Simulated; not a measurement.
# Sc2CCl2 MXene monolayer in a perpendicular field, part 2 of 2

What dipole does a perpendicular field induce in the Sc2CCl2 MXene monolayer, and does the gap follow? A positive field points along +c.

Plane-wave DFT, PBE-D3(BJ), built-in PAW.

So far. Step 2 (Relaxation): The lattice constant a goes from 3.226 to 3.413 Å.

**3. Single point, field 0**

A sawtooth potential applies the field, turning back in the middle of the vacuum. With the dipole correction the typed value is the field outside the slab. The induced dipole is small, so the SCF threshold is tight.

The cell differs from the one that the last finished run ended in (c 43.029 → 23.793 Å).

File input.yaml:

```yaml
crystal:
  lattice:
    - [3.4128559669, 0.0, 0.0]
    - [-1.7064279835, 2.9556199668, 0.0]
    - [0.0, 0.0, 23.7925409506]
  atoms:
    - { symbol: Cl, position: [0.3333333333, 0.6666666667, 0.3782698123] }
    - { symbol: Sc, position: [0.6666666667, 0.3333333333, 0.4484675377] }
    - { symbol: C, position: [0.0, 0.0, 0.5] }
    - { symbol: Sc, position: [0.3333333333, 0.6666666667, 0.5515324623] }
    - { symbol: Cl, position: [0.6666666667, 0.3333333333, 0.6217301877] }
kpoints:
  mp_grid: { grid: [18, 18, 1] }
  band_path:
    path: [[0, 0, 0], [0.5, 0, 0], [0.33333333, 0.33333333, 0], [0, 0, 0]]
    npoints: 16
hamiltonian:
  xc: pbe
  dispersion: d3bj
scf:
  occupations: { method: fermi_dirac, width: 0.02585 }
  convergence: { dr2_threshold: 1.0e-10 }
efield:
  axis: 3
  dipole_correction: true
  ramp_position: 0.97
  ramp_width: 0.06
  amplitude: 0
output:
  dos: { projected: true, e_range: [-6, 5] }
  write_potential: true
  write_density: true
  volumetric_format: npy
  elf: true
```

The run is started by

```sh
dft run input.yaml --threads 2 --pin off --max-ram 3072MiB --backend cpu --events-out ev --progress --plain --runs-dir out
```

Numbers of over 12 decimals in the logs are rounded to 6 here.

Output:

```text
[...]
Crystal: 5 atoms, lattice volume = 239.998 Å³
Basis set: ecut = 420 eV, 4687 PW (Γ)
Bands: 25, of which v1, the nominal top of the filled ones, is band 20 counted from 1 (19 counted from 0)
Symmetry: 6 space group operations
k-points: 37 of 324 (time reversal used)
[...]
SCF iter   1: F=—  HF=-6690.611285 eV  |F-HF|=—  |Δ(HF+E_count)|=         —  Δρ=2.15e-3  dr2=3.77e-2  ethr=1.77e-3  p=0.000 e·Å  D=4.41e-14 V/Å  ΔV_dip=-0.00 eV  dr2_dipole=6.52e-9  V_vac-E_F(+/−)=5.95/5.95 eV  ⟨swp⟩=6.2  Hψ=4453  notcnv=0
efield: sawtooth ramp at fractional position 0.9700 (set: `efield.ramp_position`, or a place that a band, a saddle search or an elastic batch's reference lends), width 0.0600; the density the first Hamiltonian is built on has a dipole p = 0.000 e·Å; the dipole correction subtracts the counter field D = 4.41e-14 V/Å, which shifts the + side's vacuum level by -0.00 eV against the − side's; the planar-averaged density in the ramp window peaks in size at 1.8e-6 e/Å³
[...]
SCF iter   2: F=—  HF=-6690.617574 eV  |F-HF|=—  |Δ(HF+E_count)|=   6.29e-3  Δρ=2.56e-3  dr2=5.70e-2  ethr=9.43e-5  p=0.000 e·Å  D=4.96e-5 V/Å  ΔV_dip=-0.00 eV  dr2_dipole=2.43e-7  V_vac-E_F(+/−)=5.33/5.33 eV  ⟨swp⟩=3.2  Hψ=1894  notcnv=0  defer=32
[...]
SCF iter  14: F=-6690.607138 eV  HF=-6690.607138 eV  |F-HF|=1.64e-11  |Δ(HF+E_count)|=  1.18e-11  Δρ=4.50e-8  dr2=4.59e-12  ethr=1.00e-12  p=0.000 e·Å  D=4.50e-8 V/Å  ΔV_dip=-0.00 eV  dr2_dipole=1.69e-13  V_vac-E_F(+/−)=5.52/5.52 eV  ⟨swp⟩=2.1  Hψ=1754  notcnv=0
SCF 1 converged in 14 iterations: F = -6690.607138 eV  dr2 = 4.59e-12
[...]
NSCF: frozen V_eff on 49 k-points
efield: sawtooth ramp at fractional position 0.9700 (kept from the solve that this one continues, or follows in the run), width 0.0600; the density the first Hamiltonian is built on has a dipole p = 0.000 e·Å; the dipole correction subtracts the counter field D = 4.50e-8 V/Å, which shifts the + side's vacuum level by -0.00 eV against the − side's; the planar-averaged density in the ramp window peaks in size at 4.4e-7 e/Å³
[...]
SCF converged after 14 iterations
Free energy (F): -6690.607138 eV
[...]
Internal energy: -6690.607138 eV  (E = F + TS)
E sigma→0 (E₀):  -6690.607138 eV
Fermi energy:    -0.507771 eV
Dipole field:    D = -0.000000 V/Å  (p = -0.000001 e·Å, saw-weighted, corrected)
Work function:   Φ+ = 5.5178 eV   Φ− = 5.5178 eV
Levels:          The Fermi level and band energies are counted from a zero that moves with the ramp; work functions are not
[...]
--- Band table (eV; the first three rows and the last of 37) ---
  k-point 0: bands = [... 16 lower, -3.1675, -1.8807, -0.9394, -0.9394, 1.5773, 1.5773, 1.8269, 2.9598, ... 1 higher]
  k-point 1: bands = [... 16 lower, -3.1861, -1.8572, -1.0517, -0.9675, 1.5214, 1.6298, 1.8552, 2.9141, ... 1 higher]
  k-point 2: bands = [... 16 lower, -3.2395, -1.8147, -1.3220, -1.0362, 1.3403, 1.7755, 1.9521, 2.8501, ... 1 higher]
  k-point 36: bands = [... 16 lower, -4.3980, -2.4463, -2.4463, -1.5108, 2.0700, 2.3933, 2.3933, 3.4093, ... 1 higher]
```

Run time: 22 s. Hardware: 2 threads of Arm Neoverse V2, shared host; peak memory 0.56 GiB.

This step gave:

```
dipole along the normal            : -6.10e-7 e·Å
gap along the path                 : 0.8627 eV
smallest direct gap along the path : 1.150 eV
ionisation energy, upper face      : 5.949 eV
electron affinity, upper face      : 5.087 eV
gap, the smaller of path and mesh  : 0.8627 eV
```

Running mean over a fixed 2.5 Å (it still follows the layers) of the planar mean; the ramp of the sawtooth is left out. The electron's electrostatic potential energy less the Fermi level by z:

```csv
z (Å),electron's electrostatic potential energy less the Fermi level (eV)
3,5.52
4,5.52
5,5.52
6,5.50
7,5.09
8,1.12
9,-2.87
10,-6.98
11,-6.88
12,-7.17
13,-6.74
14,-6.79
15,-1.92
16,2.15
17,5.31
18,5.51
19,5.52
20,5.52
```

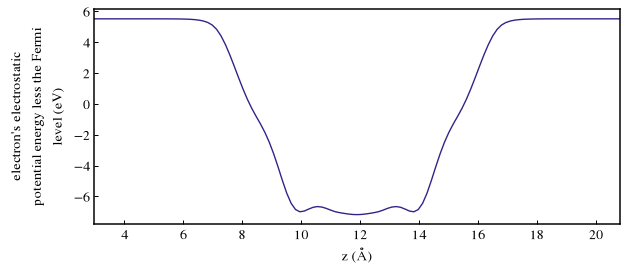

Electron's electrostatic potential energy less the Fermi level, plotted against z.

The density of states has structure finer than the step of the table below, so its rows give means over 0.5 eV, whole bins alone (the curve runs from -6 to 2.41 eV). Peaks (eV: height): -4.95: 6.86, -4.46: 6.65, -4.13: 14.5, -3.96: 11.0, -1.29: 9.05, -1.23: 15.7, -1.12: 9.52.

Table of density of states by energy, zero at the Fermi level of the run, which the smearing sets inside the gap; means over each step:

```csv
energy (eV),density of states (states/eV a cell)
-5.5,0.572
-5.0,4.27
-4.5,3.77
-4.0,7.15
-3.5,3.73
-3.0,3.90
-2.5,0.253
-2.0,2.64
-1.5,2.55
-1.0,5.38
-0.5,1.16
0.0,0
0.5,0.483
1.0,1.06
1.5,1.55
2.0,1.37
```

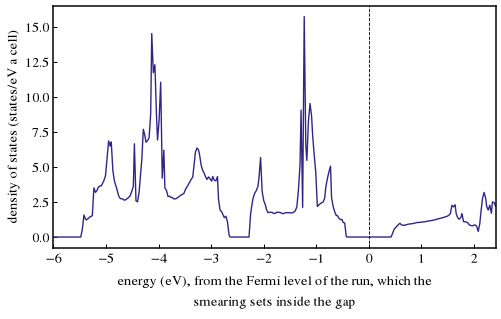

Density of states, plotted against energy.

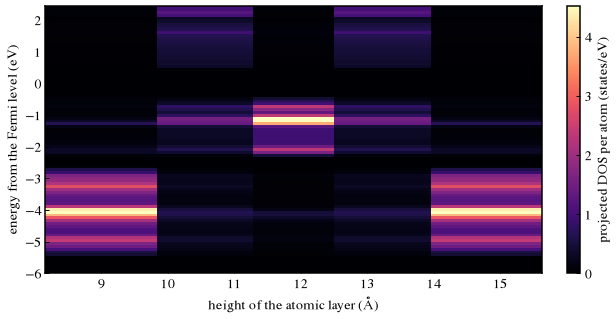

Projected DOS per atom over height of the atomic layer and energy from the Fermi level. Layers: Cl Sc C Sc Cl from below.

The electronic bands at the labelled points (eV, zero at the Fermi level of the run, which the smearing sets inside the gap):

```csv
point,band 17,band 18,band 19,band 20,band 21,band 22,band 23,band 24
Γ,-2.66,-1.37,-0.43,-0.43,2.08,2.08,2.33,3.47
M,-3.23,-2.27,-1.13,-0.72,0.43,3.45,3.86,4.09
K,-3.89,-1.94,-1.94,-1.00,2.58,2.90,2.90,3.92
Γ,-2.66,-1.37,-0.43,-0.43,2.08,2.08,2.33,3.47
```

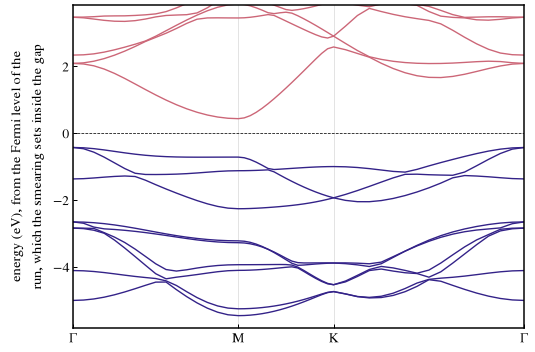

Electronic bands along the path; lines of filled and empty bands in two colours.

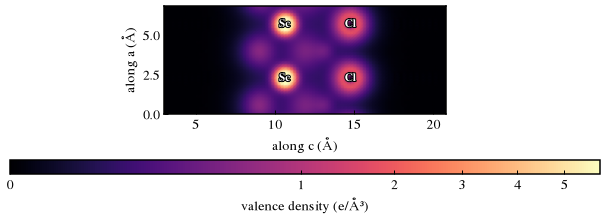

Valence density in the ca plane at fractional y = 0.333, with atoms of Sc and Cl within 0.2 Å of it. It is the smooth field of the valence electrons, not physical close to the nuclei. The colour scale is stretched toward low values. The far vacuum is left out of the map.

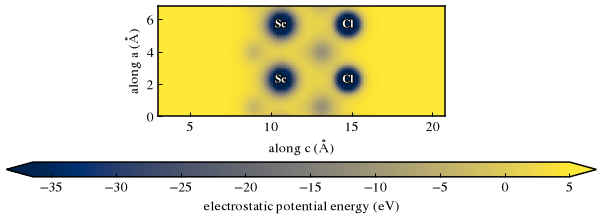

Electrostatic potential energy in the ca plane at fractional y = 0.333, with atoms of Sc and Cl within 0.2 Å of it. With pseudopotentials it is smooth inside the atoms' cores, unlike the true potential. The far vacuum is left out of the map.

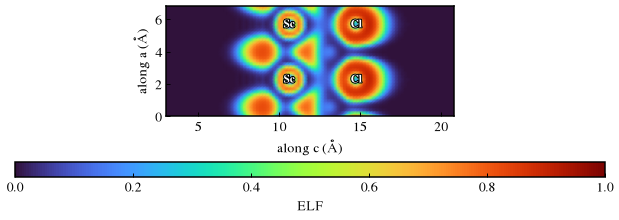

ELF in the ca plane at fractional y = 0.333, with atoms of Sc and Cl within 0.2 Å of it. It is the smooth field of the valence electrons, not physical close to the nuclei. The far vacuum is left out of the map.

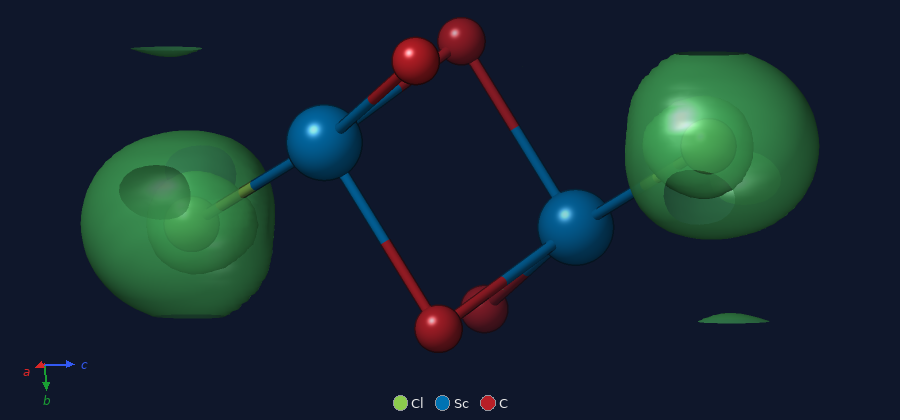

Surface of ELF = 0.82.

The gap is 0.86 eV, with the valence edge 5.95 eV and the conduction edge 5.09 eV under the upper vacuum level.

**4. Atoms held, field 0.1 V/Å**

input.yaml: that of step 3 with these lines changed.

```diff
@@ -27,5 +27,4 @@
   ramp_width: 0.06
-  amplitude: 0
+  amplitude: 0.1
 output:
-  dos: { projected: true, e_range: [-6, 5] }
   write_potential: true
@@ -33,2 +32 @@
   volumetric_format: npy
-  elf: true
```

Output:

```text
[...]
Crystal: 5 atoms, lattice volume = 239.998 Å³
Basis set: ecut = 420 eV, 4687 PW (Γ)
Bands: 25, of which v1, the nominal top of the filled ones, is band 20 counted from 1 (19 counted from 0)
Symmetry: 6 space group operations
k-points: 37 of 324 (time reversal used)
[...]
k-point 0: bands = [... 16 lower, -3.1627, -1.8808, -0.9396, -0.9396, 1.5770, 1.5770, 1.8265, 2.9595, ... 1 higher]
  k-point 1: bands = [... 16 lower, -3.1810, -1.8573, -1.0519, -0.9676, 1.5211, 1.6295, 1.8548, 2.9137, ... 1 higher]
  k-point 2: bands = [... 16 lower, -3.2332, -1.8148, -1.3222, -1.0364, 1.3401, 1.7753, 1.9517, 2.8495, ... 1 higher]
  k-point 36: bands = [... 16 lower, -4.3616, -2.4472, -2.4457, -1.5110, 2.0696, 2.3914, 2.3946, 3.4091, ... 1 higher]
[key lines of the parts left out:]
SCF converged after 14 iterations
Free energy (F): -6690.609051 eV
Fermi energy:    -0.507971 eV
Dipole field:    D = 0.028838 V/Å  (p = 0.038248 e·Å, saw-weighted, corrected)
```

It took 24 s on 2 threads; peak memory 0.55 GiB; 48 s of CPU time.

The dipole is 0.0382 e·Å, and the gap 0.863 eV.

**5. Single point, field -0.1 V/Å**

input.yaml: that of step 4 with these lines changed.

```diff
@@ -27,3 +27,3 @@
   ramp_width: 0.06
-  amplitude: 0.1
+  amplitude: -0.1
 output:
```

Output:

```text
[...]
Crystal: 5 atoms, lattice volume = 239.998 Å³
Basis set: ecut = 420 eV, 4687 PW (Γ)
Bands: 25, of which v1, the nominal top of the filled ones, is band 20 counted from 1 (19 counted from 0)
Symmetry: 6 space group operations
k-points: 37 of 324 (time reversal used)
[...]
k-point 0: bands = [... 16 lower, -3.1627, -1.8808, -0.9396, -0.9396, 1.5770, 1.5770, 1.8265, 2.9595, ... 1 higher]
  k-point 1: bands = [... 16 lower, -3.1810, -1.8573, -1.0519, -0.9676, 1.5211, 1.6295, 1.8548, 2.9137, ... 1 higher]
  k-point 2: bands = [... 16 lower, -3.2332, -1.8148, -1.3222, -1.0364, 1.3401, 1.7753, 1.9517, 2.8495, ... 1 higher]
  k-point 36: bands = [... 16 lower, -4.3616, -2.4472, -2.4457, -1.5110, 2.0696, 2.3914, 2.3946, 3.4091, ... 1 higher]
[key lines of the parts left out:]
SCF converged after 14 iterations
Free energy (F): -6690.609051 eV
Fermi energy:    -0.507971 eV
Dipole field:    D = -0.028839 V/Å  (p = -0.038249 e·Å, saw-weighted, corrected)
```

Elapsed: 24 s, on 2 threads; peak memory 0.55 GiB.

The dipole is -0.0382 e·Å, and the gap 0.863 eV.

**6. Response, atoms held**

This step: plane-wave DFT, PBE-D3(BJ), built-in PAW; response to a field along the normal, atoms held.

The dipoles give the slope, and the difference of two potentials shows where the field is screened.

This step gave:

- equivalent conductor thickness p/(ε₀AE): 6.861 Å
- distance between the outer atoms: 5.793 Å

Table of dipole of the cell by applied field:

```csv
applied field (V/Å),dipole of the cell (e·Å)
-0.1000,-0.0382
0.0000,-6.1e-7
0.1000,0.0382
```

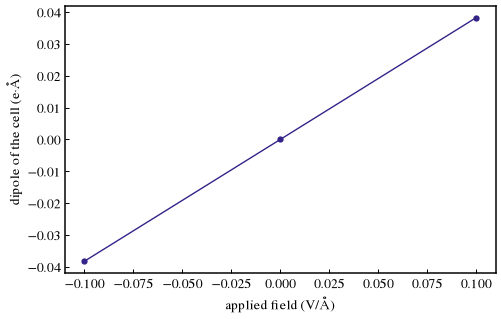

Dipole of the cell against applied field.

Local field over the applied field, running mean. From the potentials at -0.1 and 0.1 V/Å; running mean over 2.5 Å. Table of local field over applied field by z:

```csv
z (Å),local field over applied field
6,0.985
8,0.561
10,0.151
12,0.0578
14,0.165
16,0.633
18,0.991
```

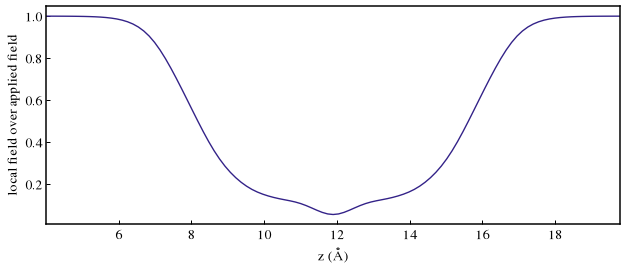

Local field over applied field, plotted against z.

The induced electron density oscillates, so the rows of the table below give means over windows of 1 Å about each position, cut where the curve ends. Its maxima inside the range that stand out by 2 % of the span (Å: e/Å³ per V/Å): 8.2: 0.00383, 10.7: 0.00182, 12.0: 1.3e-4, 14.0: 0.00152. Its minima: 9.8: -0.00152, 11.7: -1.3e-4, 13.1: -0.00182, 15.6: -0.00383.

Electrons, planar mean, per unit field. Table of induced electron density by z; means over each step:

```csv
z (Å),induced electron density (e/Å³ per V/Å)
5,6.0e-6
6,7.8e-5
7,7.7e-4
8,0.00310
9,9.7e-4
10,-5.9e-4
11,0.00110
12,-7.7e-5
13,-0.00119
14,8.0e-4
15,-0.00169
16,-0.00274
17,-4.9e-4
18,-4.7e-5
19,-3.6e-6
```

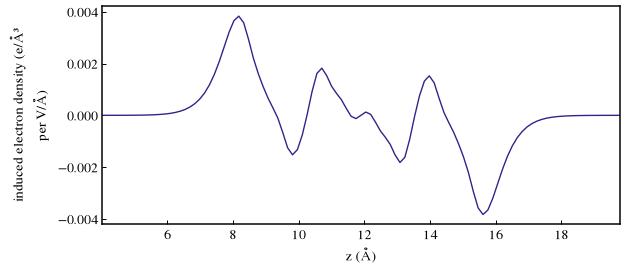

Induced electron density against z.

The smaller of the gaps on the path and on the k-mesh, counted as 0 under 0.03 eV. The gap stays at 0.863 eV for applied field from -0.1 to 0.1 V/Å.

By hand: between -0.1 and 0.1 V/Å the dipole changes by 0.07650 e·Å, a slope of 0.3825 e·Å²/V. A perfect conductor of thickness t has p = ε₀AEt, so t = 180.95 × 0.3825 / 10.087 = 6.86 Å (e/ε₀ = 180.95 V·Å, A in Å²).

The induced dipole is that of a conductor 6.86 Å thick.

**7. Summary of results**

```json
{
  "gap without field": "0.863 eV",
  "ionisation energy, upper face": "5.95 eV",
  "electron affinity, upper face": "5.09 eV",
  "equivalent conductor thickness, atoms held": "6.86 Å"
}
```

**Reading.** The induced dipole equals that of a perfect conductor 6.86 Å thick, while the outer atoms lie 5.79 Å apart; an out-of-plane ε follows only once a thickness t is chosen, by 1 − 1/ε = 6.86 Å / t. The gap stays within 0.01 eV of 0.86 eV over the fields run, up to 0.1 V/Å in size. Semilocal functionals give gaps that are too small, and excitons are not included. The MXene's terminations sit over the metal atoms of its far layer; the site over carbon or nitrogen, which some compounds prefer, was not run.

[Logs are printed without paths, hosts, clocks, repeated set-up lines and the standing remarks that a program may print on its own settings, such as how far it seeks lower states.]

[Hosts, paths, dates, database ids (printed as entryN), source tags and the programs' standing remarks are cut or masked in the printed files.]

[Maps of the electrostatic potential energy from the program leave out the sawtooth potential of an applied field or a dipole correction, so their vacuum need not be flat; planar profiles and work functions include it.]
